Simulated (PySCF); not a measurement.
## A study: Cu(CO)(SH) (CHCuOS)

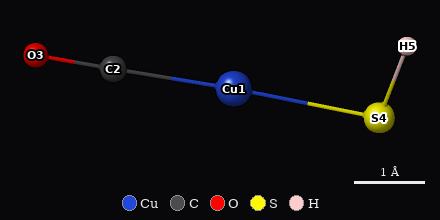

The molecule, with its atoms numbered as below. No frequency check shows the geometry to be a minimum.

Coordinates in Å:

```
Cu1      0.0478   -0.0011    0.0000
C2       1.8190    0.0039    0.0000
O3       2.9578   -0.0077    0.0000
S4      -2.1014    0.0808    0.0000
H5      -2.3394   -1.2212    0.0000
```

### 1. Bonding charge

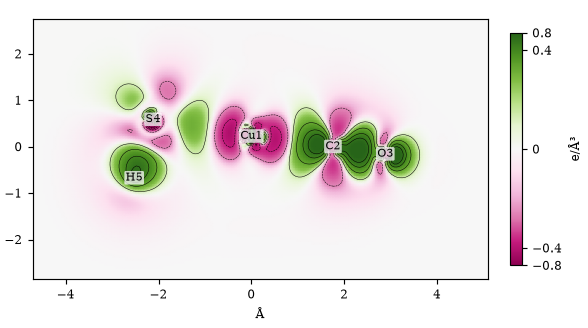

Deformation density (molecule less spherical, spin-averaged free atoms) in the molecular plane; colour scale in e/Å³, logarithmic beyond ±0.1; green: gain, pink: loss.

Method: B3LYP/def2-SVP; geometry: GFN2-xTB; program: PySCF. This is a single-reference result, which may miss multireference character in this system.

**Describe the bonding that the map shows.**

C2–O3: +0.77 e/Å³ at the bond critical point (bond length 1.14 Å, Mayer order 2.5). S4–H5: +0.11 e/Å³ at the bond critical point (bond length 1.32 Å, Mayer order 1.0); up to 0.6 Å beside the axis the gain reaches +0.41 e/Å³. Cu1–C2: +0.07 e/Å³ at the bond critical point (bond length 1.77 Å, Mayer order 0.9); up to 0.6 Å beside the axis the gain reaches +0.45 e/Å³. Cu1–S4: +0.06 e/Å³ at the bond critical point (bond length 2.15 Å, Mayer order 1.1); up to 0.6 Å beside the axis the gain reaches +0.15 e/Å³. In all, 1.2 electrons gather in the regions of gain relative to the promolecule. A small or negative value marks a very polar bond, one between electron-rich atoms, whose free-atom densities already overlap strongly, a long bond to a heavier atom, or a closed-shell contact such as a hydrogen bond.

**Where do the Hirshfeld charges lie?**

The highest Hirshfeld charge is on Cu1 (+0.28 e), the lowest on S4 (−0.34 e).

### 2. Electrostatic potential

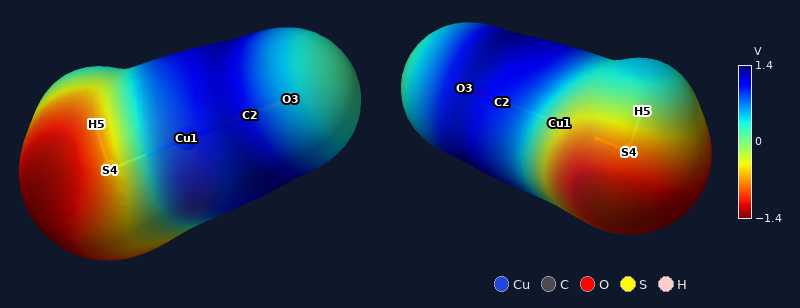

Electrostatic potential on the surface of electron density 0.001 a.u. (back view left, front view right).

**Where are the extremes of the potential on the surface?**

Highest: 1.33 V, off the C2–O3 bond (1.8 to 2.0 Å from its atoms). Further maxima include 0.48 V, 1.4 Å from H5. Lowest: −1.35 V, off the molecular plane, over S4 (2.2 Å), and at like points elsewhere. Further minima include 0.13 V, 1.7 Å from O3. The surface is sampled at points, so like sites can differ by a few per cent and only the strongest of them is named.

**What volume does the surface enclose, and what is the dipole moment?**

About 97 Å³; the dipole moment is 3.8 D.

### 3. Excited states

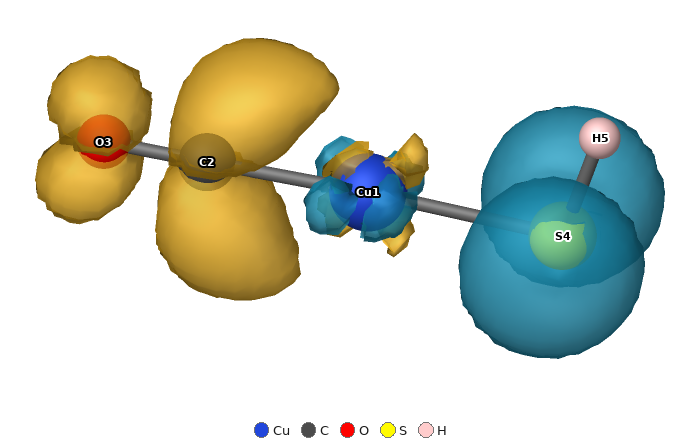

Unrelaxed difference density of S₁ less the ground state (TDA singlet states), ±0.03 e/Å³; yellow: gain, teal: loss.

Computed with PySCF, M06-2X/def2-SVPD, geometry: GFN2-xTB. This is a single-reference result, which may miss multireference character in this system.

**How does the charge move on excitation?**

0.90 e is displaced in all, of which about 0.8 e passes between atoms: S4 (0.73 e) loses electrons and C2 (0.39 e) and O3 (0.19 e) gain them. The state: 3.21 eV (386 nm), f = 0.000 (very weak), mixed metal–ligand; the leading pair carries 100 %; hole on S4 (77 %) and Cu1 (15 %), electron on C2 (41 %), Cu1 (33 %) and O3 (20 %); their centroids lie 3.0 Å apart.

The PySCF runs shown took 23 s and 6.7 min on 1 thread of AMD EPYC (Zen 3), on a shared host.
